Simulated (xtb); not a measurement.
# A workflow on triplet TiBrF3

Wanted: a geometry optimisation (triplet TiBrF3, GFN1-xTB), then the harmonic vibrations (triplet TiBrF3, GFN1-xTB) of BrF3Ti. 

The calculation is run with xtb 6.7.1.

4 further runs of the same task are left out: 1 for a known fault of the program, 3 set aside as unsound or not needed.

## Step 1: The molecule

The species is TiBrF3 (5 atoms), meant as a triplet with charge 0. SMILES of the parent species: `[F][Ti]([F])([F])[Br]`. The shape is that of a PBE0-D4/def2-TZVP optimisation. That shape belongs to the parent species and isn't relaxed for this state. The run starts from this shape.

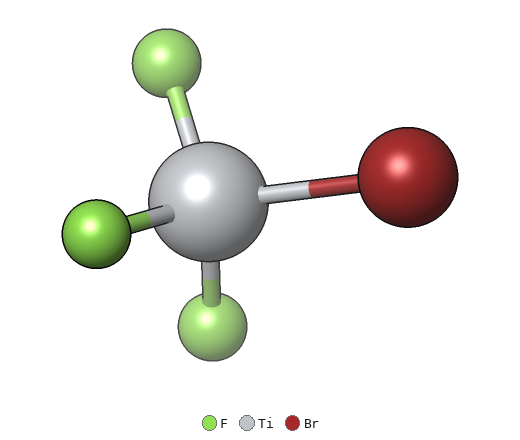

Viewed from a chosen angle; fluorine green, titanium light grey, bromine red.

## Step 2: A structure relaxation at GFN1-xTB (ALPB thf) (run 1)

coord

```
$coord
     -1.751020227078     -0.982090666968      2.676608082920  f
      0.037983495105     -0.241695971340      0.028912809707  ti
      3.183054684320     -0.971319228058      0.607169003842  f
     -1.029711765309     -1.998763322017     -2.526752801237  f
     -0.345819880807      4.054596372997     -0.863793811566  br
$end
```

Run with:

```
xtb coord --alpb thf --uhf 2 -o vtight --gfn 1 --wbo > out.txt
```

Log:

```text
* xtb version 6.7.1
[...]
      * Solvation model:               ALPB
        Solvent                        thf
[...]
        Solvent mass                       7.2106E+01 g/mol
[...]
          :  # basis functions                  32          :
[...]
          :  # electrons                        32          :
[...]
          :  Hamiltonian                  GFN1-xTB          :
[...]
          :  net charge                          0          :
          :  unpaired electrons                  2          :
[...]
   *** convergence criteria satisfied after 33 iterations ***
[...]
   *** GEOMETRY OPTIMIZATION CONVERGED AFTER 56 ITERATIONS ***
[...]
   *** convergence criteria satisfied after 3 iterations ***
[...]
         ::                     SUMMARY                     ::
         :::::::::::::::::::::::::::::::::::::::::::::::::::::
         :: total energy             -20.647269422352 Eh    ::
         :: total w/o Gsasa/hb       -20.646805731501 Eh    ::
         :: gradient norm              0.000097601513 Eh/a0 ::
         :: HOMO-LUMO gap              0.689615532948 eV    ::
         ::.................................................::
         :: SCC energy               -20.676555167499 Eh    ::
         :: -> electrostatic           0.113047653235 Eh    ::
         :: -> Gsolv                  -0.004914145035 Eh    ::
         ::    -> Gelec               -0.004450454184 Eh    ::
         ::    -> Gsasa               -0.006697978269 Eh    ::
         ::    -> Ghb                  0.000000000000 Eh    ::
         ::    -> Gshift               0.006234287418 Eh    ::
         :: repulsion energy           0.030684295248 Eh    ::
         :: dispersion energy         -0.001398550100 Eh    ::
         :: halogen bond corr.         0.000000000000 Eh    ::
[...]
        17        1.0000           -0.4207418             -11.4490 (HOMO)
        18        0.0000           -0.3953989             -10.7594 (LUMO)
[...]
     #   Z sym  total        # sym  WBO       # sym  WBO       # sym  WBO
 ---------------------------------------------------------------------------
     1   9 f    1.147 --     2 ti   1.003
     2  22 ti   3.408 --     3 f    1.007     1 f    1.003     5 br   0.710
                             4 f    0.688
     3   9 f    1.188 --     2 ti   1.007
     4   9 f    1.203 --     2 ti   0.688     5 br   0.414
     5  35 br   1.260 --     2 ti   0.710     4 f    0.414
 ---------------------------------------------------------------------------
[...]
          | TOTAL ENERGY              -20.647269422352 Eh   |
          | GRADIENT NORM               0.000097601513 Eh/α |
          | HOMO-LUMO GAP               0.689615532948 eV   |
           -------------------------------------------------
[...]
```

Standard error:

```text
normal termination of xtb
```

It took 0.24 s on 1 thread of Intel Xeon 6975P-C (Granite Rapids), shared host.

Steps, from the record of the run:

| step | energy from the first frame kept (eV) |
| --- | --- |
| 0 | 0.0000 |
| 3 | -0.1295 |
| 6 | -0.1354 |
| 9 | -0.1392 |
| 12 | -0.2335 |
| 15 | -0.3745 |
| 18 | -0.4397 |
| 21 | -0.4444 |
| 24 | -0.4469 |
| 27 | -0.4522 |
| 30 | -0.4621 |
| 33 | -0.4784 |
| 36 | -0.5057 |
| 39 | -0.5338 |
| 42 | -0.5558 |
| 45 | -0.5588 |
| 48 | -0.5595 |
| 51 | -0.5597 |
| 54 | -0.5598 |
| 55 | -0.5598 |

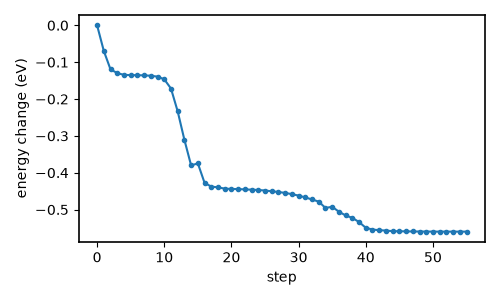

Energy along the run.

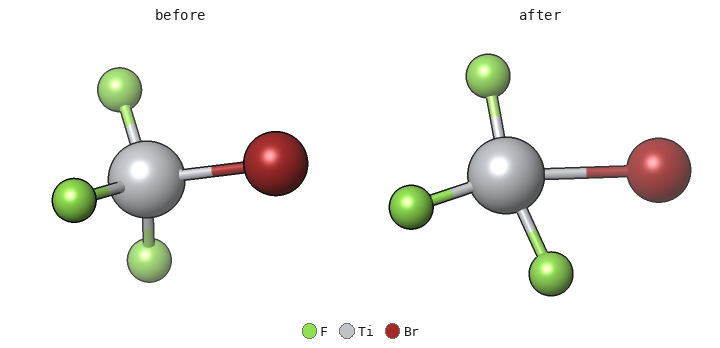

Before and after, at one scale.

After the run. Bond lengths: F1–Ti2 1.676 Å, Ti2–F3 1.695 Å, Ti2–F4 1.768 Å, Ti2–Br5 2.523 Å. Angles: F1–Ti2–F3 101.0°, F1–Ti2–F4 164.5°, F1–Ti2–Br5 96.0°, F3–Ti2–F4 94.3°, F3–Ti2–Br5 162.8°, F4–Ti2–Br5 68.8°.

## Step 3: Multiplicity 3: vibrational wavenumbers at GFN1-xTB (ALPB thf) (run 2)

xcontrol

```
$thermo
   temp=500.0
   sthr=25
$end
```

mol.coord

```
$coord
     -0.973794769281     -0.314563810705      3.261213756834  f
      0.253336684267     -0.369498149148      0.341360127152  ti
      2.612584161818     -2.504586313795      0.709818926932  f
      0.811372808869      0.061189331915     -2.924332280597  f
     -2.609031476703      2.988186126348     -1.465917246656  br
$end
```

Run with:

```
xtb mol.coord --alpb thf --hess --gfn 1 --input xcontrol -c 0 -u 2 --wbo > out.txt 2> xtb.err
```

Log (excerpt; [...] marks lines left out):

```text
* xtb version 6.7.1
[...]
      * Solvation model:               ALPB
        Solvent                        thf
[...]
        Solvent mass                       7.2106E+01 g/mol
[...]
          :  # basis functions                  32          :
[...]
          :  # electrons                        32          :
[...]
          :  Hamiltonian                  GFN1-xTB          :
[...]
          :  net charge                          0          :
          :  unpaired electrons                  2          :
[...]
   *** convergence criteria satisfied after 30 iterations ***
[...]
         ::                     SUMMARY                     ::
         :::::::::::::::::::::::::::::::::::::::::::::::::::::
         :: total energy             -20.647269422915 Eh    ::
         :: total w/o Gsasa/hb       -20.646805735514 Eh    ::
         :: gradient norm              0.000097772576 Eh/a0 ::
         :: HOMO-LUMO gap              0.689612733460 eV    ::
         ::.................................................::
         :: SCC energy               -20.676555099161 Eh    ::
         :: -> electrostatic           0.113046212394 Eh    ::
         :: -> Gsolv                  -0.004914144829 Eh    ::
         ::    -> Gelec               -0.004450457428 Eh    ::
         ::    -> Gsasa               -0.006697974819 Eh    ::
         ::    -> Ghb                  0.000000000000 Eh    ::
         ::    -> Gshift               0.006234287418 Eh    ::
         :: repulsion energy           0.030684226323 Eh    ::
         :: dispersion energy         -0.001398550078 Eh    ::
         :: halogen bond corr.         0.000000000000 Eh    ::
[...]
        17        1.0000           -0.4207417             -11.4490 (HOMO)
        18        0.0000           -0.3953989             -10.7594 (LUMO)
[...]
          | TOTAL ENERGY              -20.647269424791 Eh   |
          | TOTAL ENTHALPY            -20.625618967764 Eh   |
          | TOTAL FREE ENERGY         -20.706658782299 Eh   |
          | GRADIENT NORM               0.000097839491 Eh/α |
[...]
```

Standard error:

```text
normal termination of xtb
```

It also wrote vibspectrum:

```text
$vibrational spectrum
#  mode     symmetry     wave number   IR intensity    selection rules
#                         cm**(-1)      (km*mol⁻¹)        IR
     1                      -0.00         0.00000          -
     2                      -0.00         0.00000          -
     3                      -0.00         0.00000          -
     4                       0.00         0.00000          -
     5                       0.00         0.00000          -
     6                       0.00         0.00000          -
     7        a             28.24         0.07890         YES
     8        a            120.54         5.53457         YES
     9        a            120.65        39.22108         YES
    10        a            176.86        17.67641         YES
    11        a            210.34        11.65514         YES
    12        a            217.34        11.97053         YES
    13        a            411.89         5.44877         YES
    14        a            555.24        11.53890         YES
    15        a            616.75        57.57937         YES
$end
```

Wall time 0.14 s (1 thread of Intel Xeon 6975P-C (Granite Rapids), shared host).

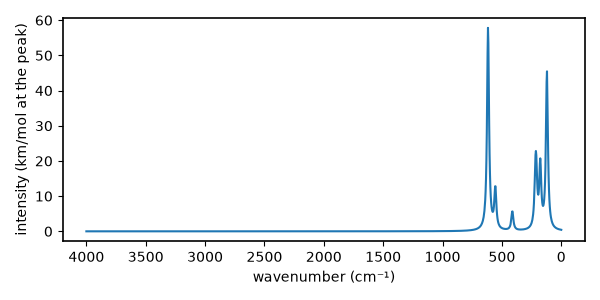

Harmonic infrared spectrum, unscaled, lines broadened by 10 cm⁻¹.

## Step 4: Outcome

| quantity | value |
| --- | --- |
| run 1, GFN1-xTB: total energy at the end | -20.64727 Eh |
| run 1, GFN1-xTB: dipole moment | 2.98 D |
| run 1, GFN1-xTB: HOMO energy (partly filled) | -11.45 eV |
| run 1, GFN1-xTB: LUMO energy | -10.76 eV |
| run 1, GFN1-xTB: dispersion energy | -3.67 kJ/mol |
| run 1, GFN1-xTB: solvent term in the energy | -12.9 kJ/mol |
| multiplicity 3: total energy | -20.64727 Eh |
| multiplicity 3: dipole moment | 2.98 D |
| multiplicity 3: HOMO energy (partly filled) | -11.45 eV |
| multiplicity 3: LUMO energy | -10.76 eV |
| multiplicity 3: dispersion energy | -3.67 kJ/mol |
| multiplicity 3: solvent term in the energy | -12.9 kJ/mol |
| multiplicity 3: lowest harmonic wavenumber | 28 cm⁻¹ |
| multiplicity 3: highest harmonic wavenumber | 617 cm⁻¹ |
| multiplicity 3: zero-point energy | 14.7 kJ/mol |

What this shows: The optimisation (run 1, GFN1-xTB) took 56 steps and changed the energy by -0.560 eV. All 9 modes (multiplicity 3) are real, though the softest (28 cm⁻¹) is within numerical noise.
